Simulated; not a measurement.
# Screened interactions in MoBr2 (1T sheet), part 2 of 3

Wanted: the parameters of a Hubbard-Kanamori model for MoBr2 (1T sheet).

Non-magnetic PBEsol, then constrained RPA, plane waves, PAW.

So far. Step 3 (Constrained RPA: Mo t2g, bands v2 to c1, 6×6×1 mesh …): On the Mo t2g shell, screening brings the on-site interaction from 9.9 eV down to U = 2.37 eV.

**4. Constrained RPA: Mo d, bands v2 to c3, 6×6×1 mesh, medium accuracy**

Level of this step: constrained RPA on PBEsol, plane waves, PAW.

Contents of input.yaml:

```yaml
crystal:
  lattice:
    - [0.0, 2.3323613, 2.3323613]
    - [2.3323613, -2.3323613, 0.0]
    - [17.46662, 17.46662, -17.46662]
  atoms:
    - { symbol: Mo, position: [0.0, 0.0, 0.3177617107] }
    - { symbol: Br, position: [0.3333333333, 0.6666666667, 0.3760534113] }
    - { symbol: Br, position: [0.6666666667, 0.3333333333, 0.2594700101] }
  periodic: [true, true, false]
kpoints:
  mp_grid: { grid: [9, 9, 1] }
hamiltonian:
  xc: pbesol
scf:
  occupations: { method: gaussian, width: 0.08 }
  n_extra_bands: 19
  max_iter: 150
  lower_state_search: "off"
output:
  crpa:
    kmesh: [6, 6, 1]
    target_bands: [v2, c3]
    projections: [{ species: Mo, l: d, shell: 4 }]
  local_orbitals:
    kmesh: [12, 12, 1]
    orbitals: [{ species: Mo, l: d, shell: 4 }]
    window: { bands: [v2, c3] }
    seedname: lo
```

Run with:

```sh
$ dft run input.yaml --threads 8 --pin off --max-ram 14745MiB --backend cpu --events-out ev --progress --plain --runs-dir out
```

Numbers of over 12 decimals in the logs are rounded to 6 here.

What it wrote:

```text
[...]
Crystal: 3 atoms, lattice volume = 285.050 Å³
Basis set: ecut = 420 eV, 5693 PW (Γ)
Bands: 33, of which v1, the nominal top of the filled ones, is band 14 counted from 1 (13 counted from 0)
Symmetry: 12 space group operations
[...]
k-points: 12 of 81
[...]
SCF iter   1: F=—  HF=-10370.856278 eV  |F-HF|=—  |Δ(HF+E_count)|=         —  Δρ=2.59e-3  dr2=5.07e-2  ethr=1.77e-3  ⟨swp⟩=12.7  Hψ=3522  notcnv=0  defer=98
[...]
SCF iter   7: F=-10370.849033 eV  HF=-10370.849033 eV  |F-HF|=1.18e-7  |Δ(HF+E_count)|=   7.62e-7  Δρ=3.62e-6  dr2=4.71e-8  ethr=3.57e-10  ⟨swp⟩=21.1  Hψ=3729  notcnv=0
SCF 1 converged in 7 iterations: F = -10370.849033 eV  dr2 = 4.71e-8
[...]
cRPA screening: q 1/36
cRPA screening: q 2/36
cRPA screening: q 8/36 (q-point 3)
cRPA screening: q 14/36 (q-point 4)
cRPA screening: q 17/36 (q-point 8)
cRPA screening: q 23/36 (q-point 9)
cRPA screening: q 35/36 (q-point 15)
SCF converged after 7 iterations
Free energy (F): -10370.849033 eV
[...]
Internal energy: -10370.838715 eV  (E = F + TS)
E sigma→0 (E₀):  -10370.843874 eV
Entropy (-TS):   -0.010318 eV (-3.439 meV/atom)
Fermi energy:    -3.679534 eV
[...]
--- Band table (eV; the first three rows and the last of 12) ---
  k-point 0: bands = [... 10 lower, -6.1630, -6.1630, -5.7613, -4.6582, -4.6582, -2.5287, -2.5287, -1.0909, ... 15 higher]
  k-point 1: bands = [... 10 lower, -7.2747, -6.5220, -5.5831, -4.5832, -4.3195, -2.8815, -2.5205, -0.6403, ... 15 higher]
  k-point 2: bands = [... 10 lower, -8.0820, -6.9997, -5.7101, -4.3700, -3.7811, -2.8949, -2.4253, 0.1510, ... 15 higher]
  k-point 11: bands = [... 10 lower, -9.2003, -9.2003, -4.1460, -4.1460, -3.2874, -2.0265, -2.0265, 1.1759, ... 15 higher]
  the weakly bound empty levels are not read free of the cell's end (no_gap_told)
[...]
bands read: the sum over 34 bands ends inside a degenerate multiplet in 1 slot, whose members it reads at an even weight; the widest, k=0: bands 34 to 35 (counted from 1) at 1/2 each
  χ-basis size per q: N_G = 1015..1053
[...]
Site 0, 4D, 5 of 5 d orbitals (Wannier functions 1, 2, 3, 4, 5; wannier90's mr 1, 2, 3, 4, 5):
      screened: U = 3.4195 eV, U' = 2.8661 eV, J = 0.2555 eV
      screened d-shell averages: U_bar = F0 = 2.9768 eV, J_bar = 0.3662 eV
      screened, to within: U = 8.1e-3 eV, U' = 8.1e-3 eV, J = 4.0e-4 eV
      screened d-shell averages, to within: U_bar = 7.4e-3 eV, J_bar = 5.8e-4 eV
      bare: V = 10.6496 eV, V' = 9.8567 eV, J = 0.3526 eV
      bare d-shell averages: V_bar = F0 = 10.0152 eV, J_bar = 0.5112 eV
[...]
```

Wall time 57 s (8 threads of Arm Neoverse V2, shared host); peak memory 2.6 GiB.

This step gave:

```yaml
u: 3.420 eV
u_prime_inter_orbital: 2.866 eV
j: 0.2555 eV
bare_v: 10.65 eV
bare_j: 0.3526 eV
stated_bound_on_u: 0.008086 eV
u_over_bare_v: 0.3211
electrons_in_the_window: 4.000
head_of_the_constrained_inverse_dielectric_matrix: 0.6558
least_eigenvalue_of_the_projection_s_overlap: 0.5413
target_functions: 5
bands_in_the_sums: 34
r_m_s_miss_of_the_model_bands: 0.003775 eV
width_of_the_target_bands: 5.089 eV
weight_of_the_projected_orbitals_in_the_window: 0.7447
```

On the Mo d shell, screening brings the on-site interaction from 10.6 eV down to U = 3.42 eV.

Kanamori averages over each shell's functions. Crpa shells, by row:

| site | element | shell | orbitals | U (eV) | U' (eV) | J (eV) | bare V (eV) | bare V' (eV) | bare J (eV) | bound on U (eV) |
| --- | --- | --- | --- | --- | --- | --- | --- | --- | --- | --- |
| 1 | Mo | 4D | 5 | 3.42 | 2.866 | 0.2555 | 10.65 | 9.857 | 0.3526 | 0.008086 |

Density-density elements U_iijj, eV. U matrix, by row:

| orbital | Mo1 dz2 | Mo1 dxz | Mo1 dyz | Mo1 dx2-y2 | Mo1 dxy |
| --- | --- | --- | --- | --- | --- |
| Mo1 dz2 | 3.229 | 2.933 | 2.933 | 2.649 | 2.741 |
| Mo1 dxz | 2.933 | 3.547 | 2.933 | 2.805 | 2.933 |
| Mo1 dyz | 2.933 | 2.933 | 3.547 | 2.805 | 2.933 |
| Mo1 dx2-y2 | 2.649 | 2.805 | 2.805 | 3.229 | 2.997 |
| Mo1 dxy | 2.741 | 2.933 | 2.933 | 2.997 | 3.547 |

Exchange elements U_ijji, eV. J matrix, by row:

| orbital | Mo1 dz2 | Mo1 dxz | Mo1 dyz | Mo1 dx2-y2 | Mo1 dxy |
| --- | --- | --- | --- | --- | --- |
| Mo1 dz2 | - | 0.205 | 0.205 | 0.29 | 0.284 |
| Mo1 dxz | 0.205 | - | 0.292 | 0.258 | 0.292 |
| Mo1 dyz | 0.205 | 0.292 | - | 0.258 | 0.292 |
| Mo1 dx2-y2 | 0.29 | 0.258 | 0.258 | - | 0.178 |
| Mo1 dxy | 0.284 | 0.292 | 0.292 | 0.178 | - |

Projected local orbitals of the target window. The electronic bands at the labelled points (eV, zero at the Fermi level; # counts the bands kept):

| point | #1 | #2 | #3 | #4 | #5 |
| --- | --- | --- | --- | --- | --- |
| Γ | -2.08 | -0.98 | -0.98 | 1.15 | 1.15 |
| M | -2.77 | 0.86 | 1.01 | 1.48 | 2.32 |
| K | -0.47 | -0.47 | 0.39 | 1.65 | 1.65 |
| Γ | -2.08 | -0.98 | -0.98 | 1.15 | 1.15 |

The same for Kohn-Sham, solved directly:

| point | #1 | #2 | #3 | #4 | #5 |
| --- | --- | --- | --- | --- | --- |
| Γ | -2.08 | -0.98 | -0.98 | 1.15 | 1.15 |
| M | -2.77 | 0.86 | 1.01 | 1.48 | 2.32 |
| K | -0.47 | -0.47 | 0.39 | 1.65 | 1.65 |
| Γ | -2.08 | -0.98 | -0.98 | 1.15 | 1.15 |

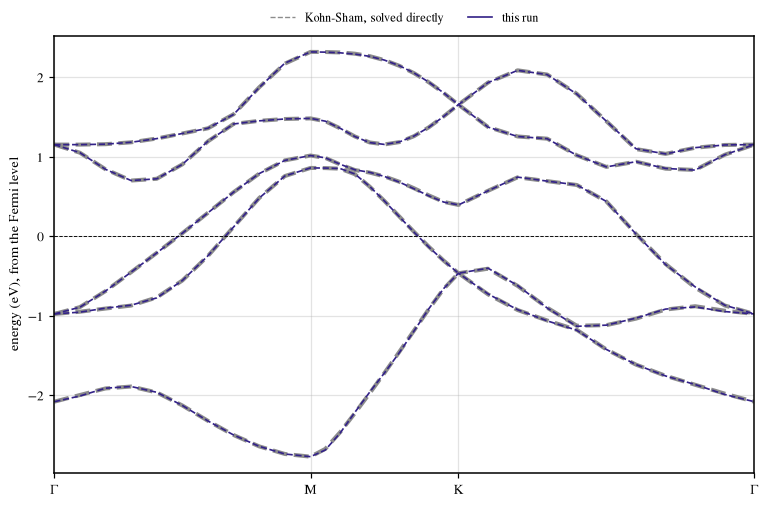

Electronic bands along the path; dashed: Kohn-Sham, solved directly.

Onsite levels, by row:

| orbital | level less Fermi level (eV) |
| --- | --- |
| Mo1 dz2 | 1.346 |
| Mo1 dxz | -0.5177 |
| Mo1 dyz | -0.5177 |
| Mo1 dx2-y2 | 1.346 |
| Mo1 dxy | -0.5177 |

Largest distinct elements between sites. Hoppings, by row:

| from | to | cell | distance (Å) | t (eV) |
| --- | --- | --- | --- | --- |
| Mo1 dyz | Mo1 dyz | 1 0 0 | 3.298 | -0.7103 |
| Mo1 dx2-y2 | Mo1 dx2-y2 | 0 1 0 | 3.298 | -0.2124 |
| Mo1 dz2 | Mo1 dz2 | -1 0 0 | 3.298 | -0.1594 |
| Mo1 dx2-y2 | Mo1 dx2-y2 | 0 -2 0 | 6.597 | 0.1411 |
| Mo1 dz2 | Mo1 dxy | 2 1 0 | 5.713 | 0.0988 |
| Mo1 dz2 | Mo1 dz2 | 2 2 0 | 6.597 | 0.0955 |
| Mo1 dz2 | Mo1 dx2-y2 | -1 -1 0 | 3.298 | 0.0918 |
| Mo1 dyz | Mo1 dxz | 0 1 0 | 3.298 | -0.0908 |
| Mo1 dyz | Mo1 dx2-y2 | 1 2 0 | 5.713 | -0.0856 |
| Mo1 dz2 | Mo1 dx2-y2 | 2 2 0 | 6.597 | -0.079 |
| Mo1 dz2 | Mo1 dxy | 0 -2 0 | 6.597 | 0.0696 |
| Mo1 dxz | Mo1 dxy | 1 1 0 | 3.298 | 0.0622 |

**5. Constrained RPA: Mo t2g + anion p, bands v8 to c1, 6×6×1 mesh, medium accuracy**

input.yaml, the sections that differ from step 4:

```yaml
output:
  crpa:
    kmesh: [6, 6, 1]
    target_bands: [v8, c1]
    projections:
      - { species: Mo, l: d, shell: 4, orbitals: [dxz, dyz, dxy] }
      - { species: Br, l: p, shell: 4 }
  local_orbitals:
    kmesh: [12, 12, 1]
    orbitals:
      - { species: Mo, l: d, shell: 4, orbitals: [dxz, dyz, dxy] }
      - { species: Br, l: p, shell: 4 }
    window: { bands: [v8, c1] }
    seedname: lo
# crystal, kpoints, hamiltonian, scf: as in step 4
```

What it wrote:

```text
[...]
Crystal: 3 atoms, lattice volume = 285.050 Å³
Basis set: ecut = 420 eV, 5693 PW (Γ)
Bands: 33, of which v1, the nominal top of the filled ones, is band 14 counted from 1 (13 counted from 0)
Symmetry: 12 space group operations
[...]
k-points: 12 of 81
[...]
SCF iter   1: F=—  HF=-10370.856278 eV  |F-HF|=—  |Δ(HF+E_count)|=         —  Δρ=2.59e-3  dr2=5.07e-2  ethr=1.77e-3  ⟨swp⟩=12.7  Hψ=3522  notcnv=0  defer=98
[...]
SCF iter   7: F=-10370.849033 eV  HF=-10370.849033 eV  |F-HF|=1.18e-7  |Δ(HF+E_count)|=   7.62e-7  Δρ=3.62e-6  dr2=4.71e-8  ethr=3.57e-10  ⟨swp⟩=21.1  Hψ=3729  notcnv=0
SCF 1 converged in 7 iterations: F = -10370.849033 eV  dr2 = 4.71e-8
[...]
cRPA screening: q 1/36
cRPA screening: q 2/36
cRPA screening: q 6/36 (q-point 3)
cRPA screening: q 10/36 (q-point 4)
cRPA screening: q 12/36 (q-point 8)
cRPA screening: q 14/36 (q-point 9)
cRPA screening: q 18/36 (q-point 10)
cRPA screening: q 22/36 (q-point 11)
cRPA screening: q 26/36 (q-point 12)
cRPA screening: q 28/36 (q-point 15)
cRPA screening: q 30/36 (q-point 16)
cRPA screening: q 34/36 (q-point 17)
cRPA screening: q 36/36 (q-point 22)
SCF converged after 7 iterations
Free energy (F): -10370.849033 eV
[...]
Internal energy: -10370.838715 eV  (E = F + TS)
E sigma→0 (E₀):  -10370.843874 eV
Entropy (-TS):   -0.010318 eV (-3.439 meV/atom)
Fermi energy:    -3.679534 eV
[...]
--- Band table (eV; the first three rows and the last of 12) ---
  k-point 0: bands = [... 10 lower, -6.1630, -6.1630, -5.7613, -4.6582, -4.6582, -2.5287, -2.5287, -1.0909, ... 15 higher]
  k-point 1: bands = [... 10 lower, -7.2747, -6.5220, -5.5831, -4.5832, -4.3195, -2.8815, -2.5205, -0.6403, ... 15 higher]
  k-point 2: bands = [... 10 lower, -8.0820, -6.9997, -5.7101, -4.3700, -3.7811, -2.8949, -2.4253, 0.1510, ... 15 higher]
  k-point 11: bands = [... 10 lower, -9.2003, -9.2003, -4.1460, -4.1460, -3.2874, -2.0265, -2.0265, 1.1759, ... 15 higher]
  the weakly bound empty levels are not read free of the cell's end (no_gap_told)
[...]
χ-basis size per q: N_G = 1015..1053
[...]
Each shell's averages of U are screened by what lies outside the whole window alone: parameters of one model of all the shells.
    Site 0, 4D, 3 of 5 d orbitals (Wannier functions 1, 2, 3; wannier90's mr 2, 3, 5):
      screened: U = 2.7995 eV, U' = 2.1728 eV, J = 0.2893 eV
      screened, to within: U = 4.4e-3 eV, U' = 4.4e-3 eV, J = 4.5e-4 eV
      bare: V = 11.5829 eV, V' = 10.6668 eV, J = 0.4374 eV
    Site 1, 4P, 3 of 3 p orbitals (Wannier functions 4, 5, 6; wannier90's mr 1, 2, 3):
      screened: U = 4.0285 eV, U' = 3.1257 eV, J = 0.3766 eV
      screened, to within: U = 7.7e-3 eV, U' = 7.7e-3 eV, J = 6.7e-4 eV
      bare: V = 11.7010 eV, V' = 10.2396 eV, J = 0.5957 eV
    Site 2, 4P, 3 of 3 p orbitals (Wannier functions 7, 8, 9; wannier90's mr 1, 2, 3):
      screened: U = 4.0285 eV, U' = 3.1257 eV, J = 0.3766 eV
      screened, to within: U = 7.7e-3 eV, U' = 7.7e-3 eV, J = 6.7e-4 eV
      bare: V = 11.7010 eV, V' = 10.2396 eV, J = 0.5957 eV
[...]
```

Run time: 2.1 min. Hardware: 8 threads; peak memory 2.7 GiB.

Numbers from this step:

| Property | Result |
| --- | --- |
| U | 2.800 eV |
| U prime (inter-orbital) | 2.173 eV |
| J | 0.2893 eV |
| bare V | 11.58 eV |
| bare J | 0.4374 eV |
| stated bound on U | 0.004388 eV |
| U over bare V | 0.2417 |
| electrons in the window | 16 |
| head of the constrained inverse dielectric matrix | 0.5743 |
| least eigenvalue of the projection's overlap | 0.4526 |
| target functions | 9 |
| bands in the sums | 30 |
| r.m.s. miss of the model bands | 0.007708 eV |
| width of the target bands | 9.068 eV |
| weight of the projected orbitals in the window | 0.9600 |

On the Mo t2g shell, screening brings the on-site interaction from 11.6 eV down to U = 2.80 eV.

Kanamori averages over each shell's functions. Crpa shells, by row:

| site | element | shell | orbitals | U (eV) | U' (eV) | J (eV) | bare V (eV) | bare V' (eV) | bare J (eV) | bound on U (eV) |
| --- | --- | --- | --- | --- | --- | --- | --- | --- | --- | --- |
| 1 | Mo | 4D | 3 | 2.8 | 2.173 | 0.2893 | 11.58 | 10.67 | 0.4374 | 0.004388 |
| 2 | Br | 4P | 3 | 4.028 | 3.126 | 0.3766 | 11.7 | 10.24 | 0.5957 | 0.007676 |
| 3 | Br | 4P | 3 | 4.028 | 3.126 | 0.3766 | 11.7 | 10.24 | 0.5957 | 0.007676 |

Projected local orbitals of the target window. Electronic bands along the path, in eV, zero at the Fermi level; # counts the bands kept:

| point | #5 | #6 | #7 | #8 | #9 |
| --- | --- | --- | --- | --- | --- |
| Γ | -2.48 | -2.48 | -2.08 | -0.98 | -0.98 |
| M | -4.96 | -3.69 | -2.77 | 0.86 | 1.01 |
| K | -5.52 | -5.52 | -0.47 | -0.47 | 0.39 |
| Γ | -2.48 | -2.48 | -2.08 | -0.98 | -0.98 |

The same for Kohn-Sham, solved directly:

| point | #5 | #6 | #7 | #8 | #9 |
| --- | --- | --- | --- | --- | --- |
| Γ | -2.48 | -2.48 | -2.08 | -0.98 | -0.98 |
| M | -4.96 | -3.69 | -2.77 | 0.86 | 1.01 |
| K | -5.52 | -5.52 | -0.47 | -0.47 | 0.39 |
| Γ | -2.48 | -2.48 | -2.08 | -0.98 | -0.98 |

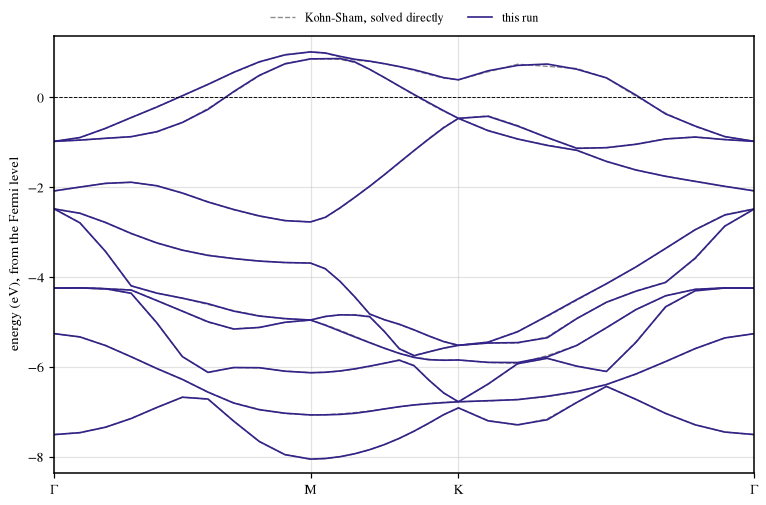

Electronic bands along the path; dashed: Kohn-Sham, solved directly.

(Part 2 of 3 ends here.)

[Paths, hosts, dates, memory and timing lines, banners, echoed tables and standing remarks are left out of the program output.]

[Logs are printed without paths, hosts, clocks, repeated set-up lines and the standing remarks that a program may print on its own settings, such as how far it seeks lower states.]

[Runs of the session that timed out or met a known fault of the program may be left out.]

[Hosts, paths, dates, database ids (printed as entryN), source tags and the programs' standing remarks are cut or masked in the printed files.]
